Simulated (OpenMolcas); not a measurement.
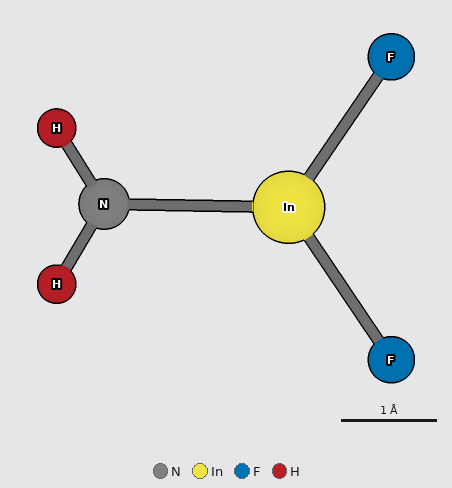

Figure 1. The structure (ball-and-stick view, seen on its broad side). Sticks mark near contacts. Bond lengths as drawn: F–In 1.94 Å, H–N 1.01 Å and In–N 2.00 Å.

# Run report: InNH₂F₂, excited-state calculation (part 1 of 4)

System: InNH₂F₂, SMILES [NH2][In]([F])[F].
Method: CASSCF/ANO-RCC-VDZP, DKH2 (OpenMolcas 26.06).

The geometry comes from this level: PBE0-D4/def2-TZVP.

## Input
```
&GATEWAY
 XBAS
 N.ANO-RCC-VDZP
 In.ANO-RCC-VDZP
 F.ANO-RCC-VDZP
 H.ANO-RCC-VDZP
 End of Basis
 ZMAT
 N1
 In2 1 1.997807
 F3 2 1.935205 1 124.10417
 F4 2 1.935079 3 111.38317 1 173.04208
 H5 1 1.011277 2 114.20306 4 157.18869
 H6 1 1.011282 5 109.12743 2 129.16996
 End of ZMAT
 RICD

&SEWARD
 RELATIVISTIC=R02E00

&RASSCF
 FILEORB=$CurrDir/step2.RasOrb
 SPIN=1
 NACTEL=4 0 0
 INACTIVE=36
 RAS2=4
 CIROOT=4 4 1
 ORBLISTING=NoCore
 ORBAPPEAR=Compact

&RASSI
 NROFJOBIPHS=1 all
```

Hardware: 1 thread of Intel Xeon (Granite Rapids), 64 GiB of memory available, shared host.

Launch command:
```bash
export MOLCAS_MEM=1860
pymolcas step3.input > step3.log
```

## The program's output
```
--- Start Module: gateway ---

                                              &GATEWAY

                       available to each process: 1.9 GB of memory, 1 thread

++    Symmetry information:
      ---------------------

                    Character Table for C1

                             E
                    a        1  x, y, xy, Rz, z, xz, Ry, yz, Rx, I
--

++    Basis set information:
      ----------------------

      Basis set label: N.ANO-RCC...3S2P1D.

      Electronic valence basis set:
      ------------------
      Associated Effective Charge   7.000000 au
      Associated Actual Charge      7.000000 au
      Nuclear Model: Point charge

      Shell  nPrim  nBasis  Cartesian Spherical Contaminant
         s      14       3        X
         p       9       2        X
         d       4       1                 X

      Basis set label: IN.ANO-RCC...6S5P3D1F.

      Electronic valence basis set:
      ------------------
      Associated Effective Charge  49.000000 au
      Associated Actual Charge     49.000000 au
      Nuclear Model: Point charge

      Shell  nPrim  nBasis  Cartesian Spherical Contaminant
         s      22       6        X
         p      19       5        X
         d      13       3                 X
         f       5       1                 X

      Basis set label: F.ANO-RCC...3S2P1D.

      Electronic valence basis set:
      ------------------
      Associated Effective Charge   9.000000 au
      Associated Actual Charge      9.000000 au
      Nuclear Model: Point charge

      Shell  nPrim  nBasis  Cartesian Spherical Contaminant
         s      14       3        X
         p       9       2        X
         d       4       1                 X

      Basis set label: H.ANO-RCC...2S1P.

      Electronic valence basis set:
      ------------------
      Associated Effective Charge   1.000000 au
      Associated Actual Charge      1.000000 au
      Nuclear Model: Point charge

      Shell  nPrim  nBasis  Cartesian Spherical Contaminant
         s       8       2        X
         p       4       1        X
--

++    Molecular structure info:
      -------------------------

                    ************************************************
                    **** Cartesian Coordinates / bohr, angstrom ****
                    ************************************************

     Center  Label                x              y              z                     x              y              z
        1      N1               0.000000       0.000000       0.000000              0.000000       0.000000       0.000000
        2      IN2              0.000000       0.000000       3.775308              0.000000       0.000000       1.997807
        3      F3               3.028074       0.000000       5.825789              1.602388       0.000000       3.082875
        4      F4              -2.999121      -0.412489       5.826427             -1.587067      -0.218280       3.083212
        5      H5               1.499661       0.888397      -0.783471              0.793587       0.470120      -0.414595
        6      H6              -1.607097       0.674934      -0.783455             -0.850439       0.357160      -0.414586

                    ***************************************
                    *    InterNuclear Distances / bohr    *
                    ***************************************

               1 N1            2 IN2           3 F3            4 F4            5 H5            6 H6
    1 N1       0.000000
    2 IN2      3.775308        0.000000
    3 F3       6.565748        3.657007        0.000000
    4 F4       6.565982        3.656769        6.041293        0.000000
    5 H5       1.911037        4.880646        6.841609        8.100747        0.000000
    6 H6       1.911046        4.880637        8.100768        6.841838        3.114083        0.000000

                    *******************************************
                    *    InterNuclear Distances / angstrom    *
                    *******************************************

               1 N1            2 IN2           3 F3            4 F4            5 H5            6 H6
    1 N1       0.000000
    2 IN2      1.997807        0.000000
    3 F3       3.474444        1.935205        0.000000
    4 F4       3.474568        1.935079        3.196915        0.000000
    5 H5       1.011277        2.582726        3.620424        4.286731        0.000000
    6 H6       1.011282        2.582722        4.286742        3.620545        1.647902        0.000000

                    **************************************
                    *    Valence Bond Angles / degree    *
                    **************************************
                          Atom centers                 Phi
                      5 H5       1 N1       6 H6       109.13
--

            Nuclear Potential Energy            397.21928456 au

--- Stop Module: gateway /rc=_RC_ALL_IS_WELL_ ---
--- Module gateway spent 6 seconds ---

--- Start Module: seward ---

                                              &SEWARD

                       available to each process: 1.9 GB of memory, 1 thread

               SEWARD will generate:
                  Multipole Moment integrals up to order  2
                  Kinetic Energy integrals
                  Nuclear Attraction integrals (point charge)
                  One-Electron Hamiltonian integrals
                  Velocity integrals
                  Relativistic Douglas-Kroll-Hess integrals:
                    - Parametrization         : EXP
                    - DKH order of Hamiltonian: 2
                    - DKH order of Properties : 0
                         - multipole moment operators
                         - electric potential operators
                         - contact operators
                  Orbital angular momentum around (  0.0026  -0.0371   3.8693 )
                  Velocity quadrupole around (  0.0026  -0.0371   3.8693 )
                  Atomic mean-field integrals
                  RI decomposed two-electron repulsion integrals stored Cholesky style
                   - acCD auxiliary basis
                   - CD Threshold:   1.00E-04

                   Integrals are discarded if absolute value <: 1.00E-14
                   Integral cutoff threshold is set to       <: 1.00E-16

            Nuclear Potential Energy            397.21928456 au

      Basis set specifications :
      Symmetry species         a
      Basis functions           95

--- Stop Module: seward /rc=_RC_ALL_IS_WELL_ ---
--- Module seward spent 3 seconds ---

--- Start Module: rasscf ---

                                              &RASSCF

                       available to each process: 1.9 GB of memory, 1 thread

      Header of the ONEINT file:
      --------------------------

      OrdInt status: non-squared

      Cartesian coordinates in angstrom:
      -----------------------------------------------------
      No.  Label        X            Y            Z
      -----------------------------------------------------
       1   N1         0.00000000   0.00000000   0.00000000
       2   IN2        0.00000000   0.00000000   1.99780700
       3   F3         1.60238753   0.00000000   3.08287501
       4   F4        -1.58706653  -0.21827963   3.08321226
       5   H5         0.79358662   0.47011960  -0.41459500
       6   H6        -0.85043898   0.35715952  -0.41458642
      -----------------------------------------------------
      Nuclear repulsion energy =  397.21928456

++    Wave function specifications:
      -----------------------------

      Number of closed shell electrons          72
      Number of electrons in active shells       4
      Max number of holes in RAS1 space          0
      Max nr of electrons in RAS3 space          0
      Number of inactive orbitals               36
      Number of active orbitals                  4
      Number of secondary orbitals              55
      Spin quantum number                      0.0
      State symmetry                             1
--

++    Orbital specifications:
      -----------------------

      Symmetry species                           1
                                                 a
      Frozen orbitals                            0
      Inactive orbitals                         36
      Active orbitals                            4
      RAS1 orbitals                              0
      RAS2 orbitals                              4
      RAS3 orbitals                              0
      Secondary orbitals                        55
      Deleted orbitals                           0
      Number of basis functions                 95
--

++    CI expansion specifications:
      ----------------------------

      Number of CSFs                            20
      Number of spin combinations               21
      Number of determinants                    36
      Number of root(s) required                 4
      Root chosen for geometry opt.              4
      CI roots used                              1     2     3     4
      weights                                0.250 0.250 0.250 0.250
      highest root included in the CI            4
      max. size of the explicit Hamiltonian     20
--

++    Optimization specifications:
      ----------------------------

      RASSCF algorithm: LK RI/DF
      Maximum number of macro iterations       200
      Maximum number of SX iterations          100
      Threshold for RASSCF energy            1.000E-08
      Threshold for max MO rotation          1.000E-01
      Threshold for max BLB element          1.000E-04
      Level shift parameter                  5.000E-01
      Make Quasi-Newton update
--

      The MO-coefficients are taken from the file:
      step2.RasOrb
      Title: RASSCF average (pseudo-natural) orbitals

      Total molecular charge    0.00

      ************************************************************************************************************************
      *                                            Wave function control section                                             *
      ************************************************************************************************************************

                                         RASSCF iterations: Energy and convergence statistics
                                         ----------------------------------------------------

          iter iter root      energy       change     param      element    value   shift minimum  type update hh:mm:ss
 Nr of preliminary CI iterations:   1
      Total energies have been shifted. Add                -6000.00 au
        1   1    3    0  -131.70632441    0.00E+00  -1.19E-05   30  46 1  4.58E-06   0.58   0.00    SX    NO    0:00:00
        2   1    3    0  -131.70632441   -4.64E-10  -9.92E-06   34  40 1  2.34E-06   0.58   0.00    SX    NO    0:00:00
        3   1    3    0  -131.70632441   -1.59E-10  -8.26E-06   40  41 1  1.84E-06   0.58   0.00    SX    NO    0:00:00
        4   1    3    0  -131.70632441   -9.00E-11  -6.88E-06   40  41 1  1.53E-06   0.58   0.00    SX    NO    0:00:00
      Convergence after  4 iterations
        5   1    3    0  -131.70632441   -7.91E-11  -6.88E-06   40  42 1 -1.28E-06   0.58   0.00    SX    NO    0:00:00

      ************************************************************************************************************************
                                                      Wave function printout:
                       occupation of active orbitals, and spin coupling of open shells (u,d: Spin up or down)
      ************************************************************************************************************************

      Note: transformation to natural orbitals
      has been made, which may change the order of the CSFs.

      printout of CI-coefficients larger than  0.05 for root  1
      energy=   -6131.866016
      conf/sym  1111     Coeff  Weight
             1  2200  -0.96987 0.94064
             5  u20d  -0.23652 0.05594

      printout of CI-coefficients larger than  0.05 for root  2
      energy=   -6131.672967
      conf/sym  1111     Coeff  Weight
             2  2ud0   0.98868 0.97750
             4  u2d0  -0.10472 0.01097
            10  udud  -0.06023 0.00363
            15  uudd  -0.07383 0.00545

      printout of CI-coefficients larger than  0.05 for root  3
      energy=   -6131.670716
      conf/sym  1111     Coeff  Weight
             2  2ud0  -0.10457 0.01093
             4  u2d0  -0.99022 0.98053
            13  02ud   0.09136 0.00835

      printout of CI-coefficients larger than  0.05 for root  4
      energy=   -6131.615598
      conf/sym  1111     Coeff  Weight
             3  2u0d   0.99632 0.99266
            11  ud02  -0.08519 0.00726

      Natural orbitals and occupation numbers for root  1
      sym 1:   1.988473   1.999722   0.000346   0.011459

      Natural orbitals and occupation numbers for root  2
      sym 1:   1.997638   1.033302   0.966693   0.002367

      Natural orbitals and occupation numbers for root  3
      sym 1:   1.001709   1.999926   0.998317   0.000048

      Natural orbitals and occupation numbers for root  4
      sym 1:   1.999937   1.002544   0.000093   0.997425

      ************************************************************************************************************************
      *                                                    Final results                                                     *
      ************************************************************************************************************************

++    Final optimization conditions:
      ------------------------------

      Average CI energy                           -6131.70632441
      RASSCF energy for state  4                  -6131.61559838
      Super-CI energy                                -0.00000000
      RASSCF energy change                           -0.00000000
      Max change in MO coefficients               9.022E-06
      Max non-diagonal density matrix element    -6.877E-06
      Maximum BLB matrix element                 -1.284E-06
      (orbital pair  40,  42 in symmetry   1)
      Norm of electronic gradient            1.890E-01
--

      Final state energy(ies):
      ------------------------

::    RASSCF root number  1 Total energy:  -6131.86601645
::    RASSCF root number  2 Total energy:  -6131.67296684
::    RASSCF root number  3 Total energy:  -6131.67071596
::    RASSCF root number  4 Total energy:  -6131.61559838

++    Molecular orbitals:
      -------------------

      Pseudonatural active orbitals and approximate occupation numbers

      MOLECULAR ORBITALS FOR SYMMETRY SPECIES 1: a

      INDEX  ENERGY  OCCUPATION COEFFICIENTS ...
          1-1031.4264    2.0000
                15 IN2    1s     ( 1.0000)
          2 -157.8234    2.0000
                16 IN2    2s     ( 1.0000)
          3 -141.5279    2.0000
                26 IN2    2py    ( 0.9973)
          4 -141.5269    2.0000
                21 IN2    2px    ( 0.9507)  31 IN2    2pz    (-0.3042)
          5 -141.5259    2.0000
                21 IN2    2px    ( 0.3068)  31 IN2    2pz    ( 0.9509)
          6  -31.4170    2.0000
                17 IN2    3s     ( 1.0000)
          7  -26.4667    2.0000
                72 F4     1s     ( 1.0000)
          8  -26.2228    2.0000
                58 F3     1s     ( 1.0000)
          9  -25.9303    2.0000
                27 IN2    3py    ( 0.9976)
         10  -25.9277    2.0000
                22 IN2    3px    ( 0.9448)  32 IN2    3pz    (-0.3229)
         11  -25.9246    2.0000
                22 IN2    3px    ( 0.3252)  32 IN2    3pz    ( 0.9447)
         12  -17.3785    2.0000
                36 IN2    3d2-   ( 0.1474)  39 IN2    3d1-   (-0.1125)  42 IN2    3d0    ( 0.2139)  45 IN2    3d1+   (-0.2106)
                48 IN2    3d2+   ( 0.9357)
         13  -17.3780    2.0000
                36 IN2    3d2-   ( 0.9467)  39 IN2    3d1-   (-0.2685)  48 IN2    3d2+   (-0.1538)
         14  -17.3756    2.0000
                36 IN2    3d2-   ( 0.2835)  39 IN2    3d1-   ( 0.9512)  42 IN2    3d0    ( 0.1131)
         15  -17.3740    2.0000
                42 IN2    3d0    (-0.1323)  45 IN2    3d1+   ( 0.9565)  48 IN2    3d2+   ( 0.2551)
         16  -17.3733    2.0000
                42 IN2    3d0    ( 0.9601)  45 IN2    3d1+   ( 0.1854)  48 IN2    3d2+   (-0.1852)
         17  -15.5532    2.0000
                 1 N1     1s     ( 0.9999)
         18   -5.3518    2.0000
                18 IN2    4s     ( 0.9995)
         19   -3.6350    2.0000
                23 IN2    4px    ( 0.8756)  28 IN2    4py    ( 0.1526)  33 IN2    4pz    (-0.4576)
         20   -3.6325    2.0000
                23 IN2    4px    (-0.1197)  28 IN2    4py    ( 0.9877)  33 IN2    4pz    ( 0.1002)
         21   -3.6287    2.0000
                23 IN2    4px    ( 0.4673)  33 IN2    4pz    ( 0.8826)
         22   -1.6938    2.0000
                73 F4     2s     (-0.9882)
         23   -1.4888    2.0000
                59 F3     2s     (-0.9695)
         24   -1.1424    2.0000
                 2 N1     2s     ( 0.5361)  43 IN2    4d0    ( 0.5150)  86 H5     1s     ( 0.2045)  91 H6     1s     ( 0.2040)

         25   -1.0849    2.0000
                37 IN2    4d2-   (-0.1499)  40 IN2    4d1-   ( 0.1014)  46 IN2    4d1+   ( 0.7012)  49 IN2    4d2+   (-0.6194)
                73 F4     2s     ( 0.1490)  75 F4     2px    (-0.1840)  79 F4     2pz    ( 0.1155)
         26   -1.0725    2.0000
                37 IN2    4d2-   (-0.8695)  40 IN2    4d1-   ( 0.4425)  49 IN2    4d2+   ( 0.1769)
         27   -1.0664    2.0000
                37 IN2    4d2-   (-0.2000)  40 IN2    4d1-   (-0.2454)  46 IN2    4d1+   (-0.6057)  49 IN2    4d2+   (-0.7016)
                59 F3     2s     ( 0.1649)
         28   -1.0660    2.0000
                37 IN2    4d2-   ( 0.4165)  40 IN2    4d1-   ( 0.8459)  46 IN2    4d1+   (-0.2133)  49 IN2    4d2+   (-0.2081)

         29   -1.0432    2.0000
                 2 N1     2s     (-0.3341)  43 IN2    4d0    ( 0.8319)  86 H5     1s     (-0.1625)  91 H6     1s     (-0.1635)
```

Timing: the OpenMolcas run behind this (6 atoms in its input) needed 14 s of wall time on one thread of Intel Xeon 6975P-C (Granite Rapids). The machine was shared with other jobs, which can slow a run.
